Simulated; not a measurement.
Run report: V, single-point calculation

V (P6₃/mmc, 2 atoms in the cell), computed with DFT, r2SCAN, plane waves (500 eV) with PAW, scalar-relativistic, no spin polarisation.

The geometry comes from this level: r2SCAN. It belongs to a series of runs on one base structure; here: coarser mesh. Figures and captions count atoms from 1; the log counts them from 0 in places.

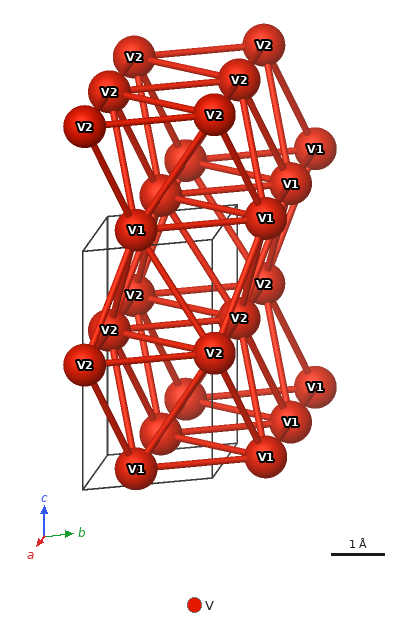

**Figure 1.** The structure as given in the input (ball-and-stick view of the cell of the calculation, repeated 3 × 2 × 2, seen slightly off an axis; atoms are numbered from 1 in the order of the input). Near neighbours in the crystal (not all of them lie inside the picture): V has 12 V at 2.60 to 2.77 Å.

Input file
```yaml
crystal:
  lattice:
    - [2.6010989925, 0.0, 0.0]
    - [-1.3005494962, 2.2526178052, 0.0]
    - [0.0, 0.0, 4.6633049056]
  atoms:
    - { symbol: V, position: [0.3333333333, 0.6666666667, 0.25] }
    - { symbol: V, position: [0.6666666667, 0.3333333333, 0.75] }
hamiltonian:
  xc: r2scan
  pseudopotentials:
    kind: paw
    paw:
      V: "pseudopotentials/V.paw"
basis:
  ecutwfc: 500
  fft_grid_basis: typed
kpoints:
  mp_grid: { grid: [7, 7, 4], shift: [0, 0, 0] }
magnetization:
  spin_polarized: false
scf:
  occupations: { method: fermi_dirac, width: 0.1 }
output:
  write_density: true
  write_potential: true
  elf: true
  volumetric_format: npy
```

Run on 4 threads of Arm Neoverse V1, 24 GiB of memory available, shared host.

Launched with:
```bash
dft run input.yaml --threads 4 --pin off --max-ram 8192MiB --backend cpu --events-out ev --progress --plain --runs-dir out
```

The program's output
```
Engine: dft, aarch64-unknown-linux-gnu
Pseudopotentials: kind: paw
Pseudopotential: V, paw, valence charge 13, recommended cutoff 500 eV (meta_gga), [file]
Functional definition: r2SCAN
  parameter k0 = 0.174
  parameter k1 = 0.065
  parameter a1 = 4.9479
  exchange = r2scan_x(k0 = k0, k1 = k1, a1 = a1)
  correlation = r2scan_c
Crystal: 2 atoms, lattice volume = 27.324 Å³
Basis set: ecut = 500 eV, 701 PW (Γ), exchange–correlation on 80×80×144 points (64 copies of the dense FFT grid, shifted against one another)
Bands: 17, of which v1, the nominal top of the filled ones, is band 13 counted from 1 (12 counted from 0)
Symmetry: 24 space group operations
Space group: P63/mmc (ITA 194), of the structure as read, at distance tolerance 3.0e-5 Å
k-points: 24 of 196
Non-local potential: V, projectors of the file, l = 0: 3, l = 1: 2, l = 2: 3, l = 3: 1
PAW form: soft (Blöchl's): semilocal exchange-correlation on the pseudo side does not see the compensation charge
PAW frozen core: V, regenerated for the run's functional (the file was generated under x = pbe(κ = 0.804, μ = 0.2195149727645171), c = pbe(β = 0.06672455060314922))
PAW one-centre angular grid: V, 590 points (default); XC on 160 Gauss nodes
Initial density: superposition of atomic densities (neutral atoms: chi_scale 0, normalization atom), corrected by the library's trained network
Initial wavefunctions: pseudopotential atomic-orbital guess
Functional: x = r2scan, c = r2scan; τ floored in thin density (d = 2e-4 eV/Å³)
SCF iter   1: F=—  HF=-5833.575633 eV  |F-HF|=—  |Δ(HF+E_count)|=         —  Δρ=1.48e-2  dr2=3.52e-2  dr2_τ=4.07e-2  ethr=1.77e-3  ⟨swp⟩=4.0  Hψ=1498  notcnv=0
preconditioner: auto → none  [metal: Δε(μ)=0.071 eV  Ē_g=3.564 eV  σ=0.100 eV  W_gap=0.17  n_scr=4 (ndim 8)  ℏωp=22.5 eV  f_vac=0.000  D(μ)=3.56/eV (n_scr^D=42)  sad-step TF]
SCF iter   2: F=—  HF=-5833.632310 eV  |F-HF|=—  |Δ(HF+E_count)|=   5.67e-2  Δρ=4.83e-3  dr2=1.58e-3  dr2_τ=3.67e-4  ethr=1.36e-4  ⟨swp⟩=2.2  Hψ=930  notcnv=0
SCF iter   3: F=—  HF=-5833.634049 eV  |F-HF|=—  |Δ(HF+E_count)|=   1.74e-3  Δρ=2.42e-3  dr2=3.48e-4  dr2_τ=8.56e-5  ethr=6.06e-6  ⟨swp⟩=2.1  Hψ=528  notcnv=0
SCF iter   4: F=—  HF=-5833.634772 eV  |F-HF|=—  |Δ(HF+E_count)|=   7.24e-4  Δρ=4.04e-4  dr2=1.55e-5  dr2_τ=1.71e-6  ethr=1.34e-6  ⟨swp⟩=2.3  Hψ=689  notcnv=0
SCF iter   5: F=—  HF=-5833.634790 eV  |F-HF|=—  |Δ(HF+E_count)|=   1.81e-5  Δρ=6.53e-5  dr2=3.70e-7  dr2_τ=6.24e-8  ethr=5.94e-8  ⟨swp⟩=3.0  Hψ=781  notcnv=0
SCF iter   6: F=-5833.634791 eV  HF=-5833.634791 eV  |F-HF|=2.70e-8  |Δ(HF+E_count)|=   4.40e-7  Δρ=1.37e-5  dr2=2.40e-8  dr2_τ=2.33e-9  ethr=3.85e-10  ⟨swp⟩=3.0  Hψ=1284  notcnv=0
SCF 1 converged in 6 iterations: F = -5833.634791 eV  dr2 = 2.40e-8
  greatest PAW one-centre occupation: 1.000 electrons in one spin orbital (limit 2), on the V atom at site 1 (counted from 0), in its partial waves of l = 1
```

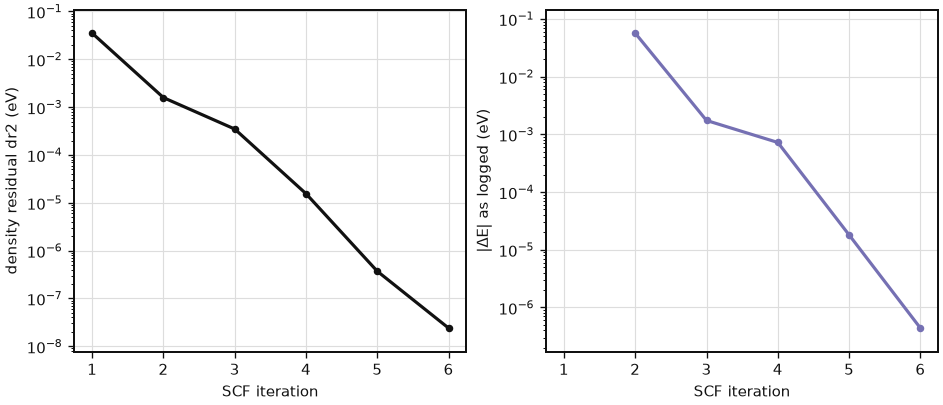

**Figure 2.** Convergence of the self-consistent field: density residual dr2 and size of the energy change against the SCF iteration. The residual falls at every step.

```
SCF converged after 6 iterations
Free energy (F): -5833.634791 eV
Harris-Foulkes:  -5833.634791 eV  (|F-HF|=2.70e-8)
Internal energy: -5833.518091 eV  (E = F + TS)
E sigma→0 (E₀):  -5833.576441 eV
Entropy (-TS):   -0.116700 eV (-58.350 meV/atom)
Fermi energy:    16.565429 eV
--- Per-component energies (eV) ---
  E_band       = -324.936426
  E_kinetic    = 672.647397
  E_local      = -1812.196961  (includes V_loc(G=0)·N_el)
  E_nonlocal   = -90.824406
  E_hartree    = 829.229697
  E_xc         = -253.097845
  E_vxc        = -368.543309  (∫ρ·V_xc dr)
  E_paw        = -2242.550876  (= ΣΔE_a)
  E_vpaw       = -409.214808  (= ΣTr[D̂ρ^β])
  E_aug_tail   = 0.000340  (compensation charges beyond the density's cutoff)
  E_vtau       = 24.729235  (kinetic-family band-sum trace: ∫τ·v_τ [+ j·A + Jᵃ·Aᵃ] dr)
  E_ewald      = -2936.193876
  E_core_change = -0.531562  (= ΣΔE_core)
  E_smearing   = -0.116700  (= −TS)
  E_closure    = -0.000000  (closes the sum)
  Σ components = -5833.634791   (vs F -5833.634791, Δ=0.00e0)
--- Band table (eV; the first three rows and the last of 24) ---
  k-point 0: bands = ["-50.0652", "-49.9414", "-23.0310", "-22.3131", "-22.2333", "-22.2333", "-22.1681", "-22.1681", "9.1894", "12.8688", "15.9969", "16.2173", "16.9469", "16.9469", "17.2976", "17.2976", "18.6208"]
  k-point 1: bands = ["-50.0472", "-49.9597", "-22.9288", "-22.4214", "-22.2238", "-22.2238", "-22.1777", "-22.1777", "9.7186", "12.4657", "15.6443", "15.8045", "16.9238", "16.9238", "17.1818", "17.1818", "18.8749"]
  k-point 2: bands = ["-50.0036", "-50.0036", "-22.6782", "-22.6782", "-22.2008", "-22.2008", "-22.2008", "-22.2008", "11.0917", "11.0917", "15.4619", "15.4619", "16.9895", "16.9895", "16.9895", "16.9895", "19.3536"]
  k-point 23: bands = ["-49.8180", "-49.8180", "-22.9716", "-22.9716", "-22.7195", "-22.7195", "-22.4306", "-22.4306", "14.2996", "14.2996", "15.3301", "15.3301", "15.9037", "15.9037", "17.7545", "17.7545", "19.7169"]
```

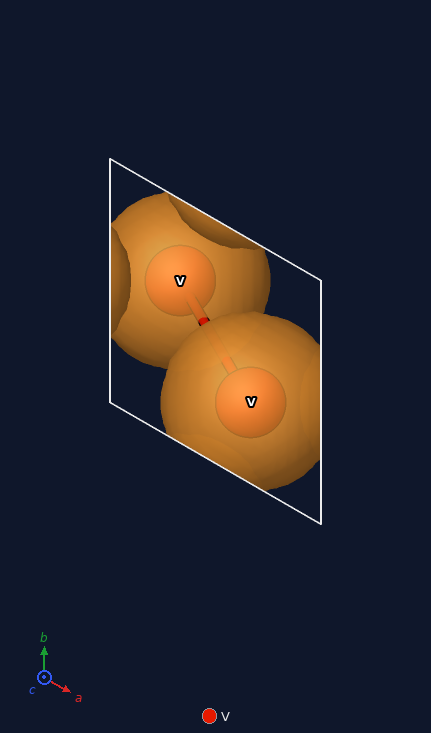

**Figure 3.** Isosurface of the valence electron density at 0.5 e/Å³ (orange), seen along the c axis. Sticks mark near contacts. The outline is the cell set on symmetry axes. At this value the density breaks into separate islands; it holds about 75 % of the electrons treated as valence (semicore included). It is pinched off along the V–V (2.60 Å) and V–V (2.77 Å) contacts. On the grid the lowest density along these lines, outside the cores, is 0.3 e/Å³ (V–V, 2.60 Å) and 0.25 e/Å³ (V–V, 2.77 Å). The fields are those of the smooth PAW valence density.

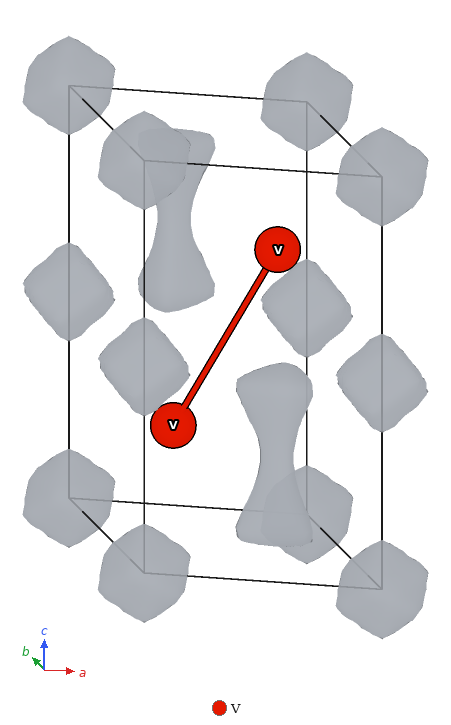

**Figure 4.** Isosurface of the ELF at 0.5 (grey), seen slightly off an axis. Core shells and regions of very low density are left out. Sticks mark near contacts. The outline is the cell set on symmetry axes. Values along the shortest contacts: V–V (2.60 Å): the ELF is about 0.25 at the midpoint (no shared electron pair). V–V (2.77 Å): the ELF is about 0.30 at the midpoint (no shared electron pair).

Summary

- outcome: converged
- space group (tolerance 0.01 Å): P6₃/mmc (194)
- electrons treated: 26
- free energy: −5833.6348 eV
- Fermi energy: 16.565 eV
- wall time: 0.73 s (CPU time 2.2 s)
- peak memory: 0.32 GiB

Remarks

The run has no spin polarisation, so a magnetic state may lie lower.
